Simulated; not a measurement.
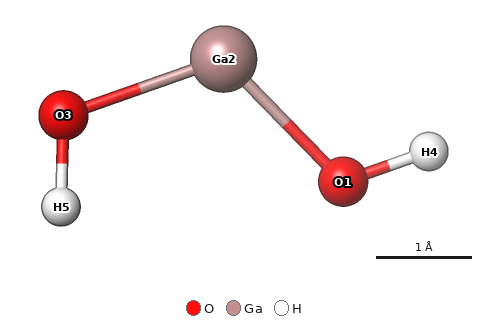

*The starting structure (ball-and-stick view, seen on its broad side; atoms are numbered from 1 in the order of the input). Sticks mark near contacts.*

Bond lengths as drawn: Ga–O 1.79 to 1.80 Å and H–O 0.96 Å.

**GaH$_{2}$O$_{2}$: geometry relaxation**

System: GaH$_{2}$O$_{2}$, multiplicity 2, SMILES [OH][Ga][OH].
Method: PBE0/def2-SVP, UKS.

The geometry comes from this level: PBE0-D4/def2-TZVP. Figures and captions count atoms from 1; the log counts them from 0 in places.

## What the program printed
```
The last accepted step is kept in runs//last_step.txt (removed where the run ends without a failure and the disk answers)
Functional definition: PBE0
  name "PBE0"
  parameter a = 0.25
  parameter kappa = 0.804
  parameter beta = 0.06672455060314922
  exchange = (1 - a)*pbe_x(kappa = kappa, mu = beta*pi^2/3) + a*exact_x
  correlation = pbe_c(beta = beta)
723 factors; integrals over basis functions are off by at most 3.0e-4 eV
mean field evaluation 1: about -56474.2448 eV, gradient 5.1e1 eV
mean field evaluation 2: about -56438.9171 eV, gradient 1.0e2 eV
mean field evaluation 4: about -56483.6564 eV, gradient 7.3e0 eV
mean field evaluation 8: about -56483.8690 eV, gradient 1.1e-1 eV
mean field evaluation 16: about -56483.8690 eV, gradient 6.3e-5 eV
mean field -56483.86903945 eV, -2075.7439010581 hartree, gradient 6.3e-5 eV, S^2 0.752947; 0 other end points of the search recorded, 0 dependent functions left out
the calculation of the forces begins
reference -56483.86906426 eV, -2075.7439019699 hartree; 25, 24 occupied and 45, 46 virtual orbitals, 723 factors
relax step   1: F+E_penalty+E_count = -56483.86903945 eV  Δ(F+E_penalty+E_count) = +0.000e0 eV  max|allowed force component| = 1.537e-1 eV/Å  Δτ_max = 0.0000 Å  (27 SCF iters, accepted)
these checks for a lower state are left out or cut short: starts, cluster_reference, orbital_swaps, neighbouring_geometries, increment
723 factors; integrals over basis functions are off by at most 3.0e-4 eV
mean field -56483.86968984 eV, -2075.7439249597 hartree, gradient 2.4e-5 eV, S^2 0.752945; 0 other end points of the search recorded, 0 dependent functions left out
the calculation of the forces begins
reference -56483.86971467 eV, -2075.7439258723 hartree; 25, 24 occupied and 45, 46 virtual orbitals, 723 factors
relax step   2: F+E_penalty+E_count = -56483.86968984 eV  Δ(F+E_penalty+E_count) = -6.504e-4 eV  max|allowed force component| = 3.733e-2 eV/Å  Δτ_max = 0.0027 Å  (25 SCF iters, accepted)
these checks for a lower state are left out or cut short: starts, cluster_reference, orbital_swaps, neighbouring_geometries, increment
723 factors; integrals over basis functions are off by at most 3.0e-4 eV
mean field -56483.86976601 eV, -2075.7439277590 hartree, gradient 1.5e-5 eV, S^2 0.752943; 0 other end points of the search recorded, 0 dependent functions left out
the calculation of the forces begins
reference -56483.86979086 eV, -2075.7439286719 hartree; 25, 24 occupied and 45, 46 virtual orbitals, 723 factors
relax step   3: F+E_penalty+E_count = -56483.86976601 eV  Δ(F+E_penalty+E_count) = -7.617e-5 eV  max|allowed force component| = 1.042e-2 eV/Å  Δτ_max = 0.0021 Å  (25 SCF iters, accepted)
these checks for a lower state are left out or cut short: starts, cluster_reference, orbital_swaps, neighbouring_geometries, increment
723 factors; integrals over basis functions are off by at most 3.0e-4 eV
mean field evaluation 32: about -56483.8698 eV, gradient 5.8e-5 eV
mean field -56483.86978865 eV, -2075.7439285907 hartree, gradient 5.8e-5 eV, S^2 0.752942; 0 other end points of the search recorded, 0 dependent functions left out
the calculation of the forces begins
reference -56483.86981349 eV, -2075.7439295038 hartree; 25, 24 occupied and 45, 46 virtual orbitals, 723 factors
relax step   4: F+E_penalty+E_count = -56483.86978865 eV  Δ(F+E_penalty+E_count) = -2.263e-5 eV  max|allowed force component| = 1.309e-2 eV/Å  Δτ_max = 0.0018 Å  (24 SCF iters, accepted)
these checks for a lower state are left out or cut short: starts, cluster_reference, orbital_swaps, neighbouring_geometries, increment
723 factors; integrals over basis functions are off by at most 3.0e-4 eV
mean field -56483.86979847 eV, -2075.7439289516 hartree, gradient 5.2e-5 eV, S^2 0.752944; 0 other end points of the search recorded, 0 dependent functions left out
the calculation of the forces begins
reference -56483.86982331 eV, -2075.7439298647 hartree; 25, 24 occupied and 45, 46 virtual orbitals, 723 factors
relax step   5: F+E_penalty+E_count = -56483.86979847 eV  Δ(F+E_penalty+E_count) = -9.821e-6 eV  max|allowed force component| = 2.759e-3 eV/Å  Δτ_max = 0.0017 Å  (24 SCF iters, accepted)
```

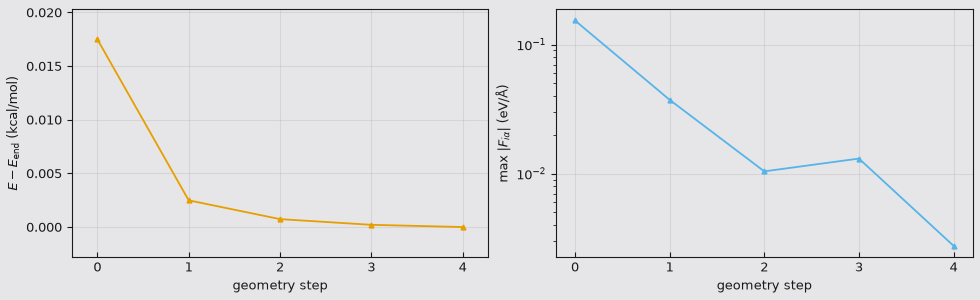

*Progress of the relaxation, step by step (the first geometry is step 0 here and step 1 in the log).*

Over 4 geometry steps the energy falls by 0.02 kcal/mol. Largest force component: 0.15 eV/Å at the start, 0.0028 eV/Å at the end. H5 moves most after the best rigid fit: 0.008 Å. Largest moves by element: H 0.008 Å, Ga 0.006 Å, O 0.005 Å. (Atoms are counted from 1 in the order of the input.)

```
723 factors; integrals over basis functions are off by at most 3.0e-4 eV
mean field -56483.86979847 eV, -2075.7439289516 hartree, gradient 5.2e-5 eV, S^2 0.752944; 1 other end points of the search recorded, 0 dependent functions left out
the calculation of the forces begins
reference -56483.86982331 eV, -2075.7439298647 hartree; 25, 24 occupied and 45, 46 virtual orbitals, 723 factors
Total energy: -56483.86982331 eV, -2075.7439298647 hartree
Atom 0 at    -0.369926     0.024551    -1.278188 Å, force    -0.001052    -0.001475    -0.000615 eV/Å
Atom 1 at    -0.310667    -0.750259     0.349489 Å, force     0.001632     0.002759    -0.000143 eV/Å
Atom 2 at     0.616579     0.152714     1.591036 Å, force    -0.000107    -0.001247     0.002179 eV/Å
Atom 3 at    -0.871089    -0.471067    -1.935433 Å, force    -0.000067     0.000276    -0.000623 eV/Å
Atom 4 at     0.985103     0.970362     1.231596 Å, force    -0.000406    -0.000313    -0.000798 eV/Å
Dipole moment:    -0.179127    -0.152135    -0.281291 e Å
```

## Trajectory as extended XYZ (Å, eV, eV/Å), 5 frames, from step=1 to step=5
```
5
Properties=species:S:1:pos:R:3:forces:R:3 step=1 energy=-56483.86904
O    -0.3706    0.0216   -1.2744    0.1071   0.1013   0.1487
Ga   -0.3117   -0.7538    0.3536    0.0103   0.0207  -0.0072
O     0.6182    0.1549    1.5911   -0.0798  -0.1537   0.0360
H    -0.8674   -0.4646   -1.9365   -0.1034  -0.1092  -0.1223
H     0.9815    0.9682    1.2247    0.0658   0.1409  -0.0552
5
Properties=species:S:1:pos:R:3:forces:R:3 step=2 energy=-56483.86969
O    -0.3700    0.0225   -1.2748    0.0270   0.0302   0.0290
Ga   -0.3112   -0.7529    0.3525    0.0040   0.0070  -0.0003
O     0.6173    0.1538    1.5916   -0.0223  -0.0373  -0.0008
H    -0.8691   -0.4666   -1.9373   -0.0242  -0.0306  -0.0194
H     0.9830    0.9695    1.2264    0.0155   0.0308  -0.0085
5
Properties=species:S:1:pos:R:3:forces:R:3 step=3 energy=-56483.86977
O    -0.3699    0.0233   -1.2759    0.0008   0.0070  -0.0104
Ga   -0.3109   -0.7516    0.3513   -0.0001  -0.0021   0.0037
O     0.6170    0.1531    1.5916   -0.0008   0.0033  -0.0087
H    -0.8701   -0.4684   -1.9369    0.0009  -0.0036   0.0095
H     0.9839    0.9700    1.2283   -0.0008  -0.0045   0.0059
5
Properties=species:S:1:pos:R:3:forces:R:3 step=4 energy=-56483.86979
O    -0.3700    0.0239   -1.2771   -0.0032   0.0016  -0.0131
Ga   -0.3106   -0.7506    0.3503   -0.0010  -0.0039   0.0042
O     0.6168    0.1528    1.5916    0.0029   0.0083  -0.0064
H    -0.8707   -0.4699   -1.9362    0.0040   0.0017   0.0093
H     0.9845    0.9702    1.2300   -0.0027  -0.0077   0.0060
5
Properties=species:S:1:pos:R:3:forces:R:3 step=5 energy=-56483.86980
O    -0.3699    0.0246   -1.2782   -0.0011  -0.0015  -0.0006
Ga   -0.3107   -0.7503    0.3495    0.0016   0.0028  -0.0001
O     0.6166    0.1527    1.5910   -0.0001  -0.0012   0.0022
H    -0.8711   -0.4711   -1.9354   -0.0001   0.0003  -0.0006
H     0.9851    0.9704    1.2316   -0.0004  -0.0003  -0.0008
```

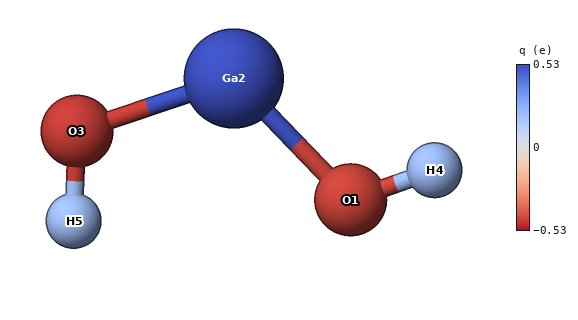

*Mulliken charges, as the colour of each atom (ball-and-stick view, seen on its broad side; atoms are numbered from 1 in the order of the input).*

By element: O −0.45 to −0.44, Ga +0.51 and H +0.19 e.

The run was set up as follows.

## Input file
```yaml
crystal:
  periodic: [false, false, false]
  atoms:
    - {symbol: O, position_ang: [-0.370600, 0.021600, -1.274400]}
    - {symbol: Ga, position_ang: [-0.311700, -0.753800, 0.353600]}
    - {symbol: O, position_ang: [0.618200, 0.154900, 1.591100]}
    - {symbol: H, position_ang: [-0.867400, -0.464600, -1.936500]}
    - {symbol: H, position_ang: [0.981500, 0.968200, 1.224700]}
basis:
  gaussian: {orbitals: def2-SVP}
magnetization: {spin_polarized: true, initial_magnetization: 1}
hamiltonian: {xc: pbe0}
relax: {}
```

Launch command:
```bash
dft run in.yaml --threads 1 --pin off --max-ram 3480MiB --events-out events.jsonl --progress --plain --runs-dir runs
```

## Summary

```json
{"quantity": "outcome", "value": "converged"}
{"quantity": "total energy", "value": "−2075.743930 hartree"}
{"quantity": "basis functions", "value": "70"}
{"quantity": "largest force", "value": "0.003 eV/Å"}
{"quantity": "⟨S²⟩", "value": "0.753"}
{"quantity": "SCF solution under orbital rotations", "value": "stable"}
{"quantity": "dipole moment", "value": "1.76 D"}
{"quantity": "hardware", "value": "1 thread of Arm Neoverse N1, 24 GiB of memory available, shared host"}
{"quantity": "wall time", "value": "32 s"}
{"quantity": "peak memory", "value": "0.18 GiB"}
```
